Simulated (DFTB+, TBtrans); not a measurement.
# CO in line between two Pt chains: one junction, four ways to compute it

The conductance of CO in line between two Pt chains at zero bias, for electrons of each energy, on one geometry, by PBE and DZP basis (SIESTA); PBE and SZP basis (SIESTA); GFN1-xTB (DFTB+); GFN2-xTB (DFTB+). SZ, SZP and DZP are atomic-orbital bases of growing size. The atoms stand where they were built, without relaxation. Spin–orbit coupling is left out. Both spins are treated alike.

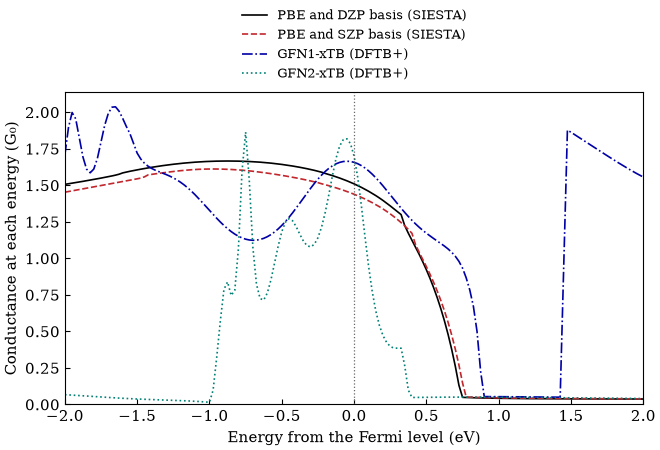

| run | conductance at the Fermi level (G₀ = 2e²/h) |
| --- | --- |
| PBE and DZP basis (SIESTA) | 1.51 |
| PBE and SZP basis (SIESTA) | 1.44 |
| GFN1-xTB (DFTB+) | 1.66 |
| GFN2-xTB (DFTB+) | 1.70 |

At the Fermi level the conductances lie within 19 % of each other. Over the whole window the curves differ from the first one by 0.05, 0.69 and 0.91 (root mean square). The largest difference from the first one anywhere in the window is 1.8 G₀. Peaks and dips narrower than the step between energies can be missed or misdrawn.

Measured cost of this study's runs, whether or not they are used above (Pt12CO, 14 atoms, k-mesh 1×1×2, transverse mesh 1×1), all on 1 thread of Intel Xeon at 2.70GHz, shared host:

| program | run | level | basis | wall time |
| --- | --- | --- | --- | --- |
| TBtrans | transmission | PBE | DZP | 8.4 s |
| TBtrans | transmission | PBE | SZP | 4.2 s |
| DFTB+ | whole script | GFN1-xTB | – | 1.8 s |
| DFTB+ | whole script | GFN2-xTB | – | 1.5 s |

Each time is that of one step. Some steps read the files of earlier runs, which need not all be listed here.
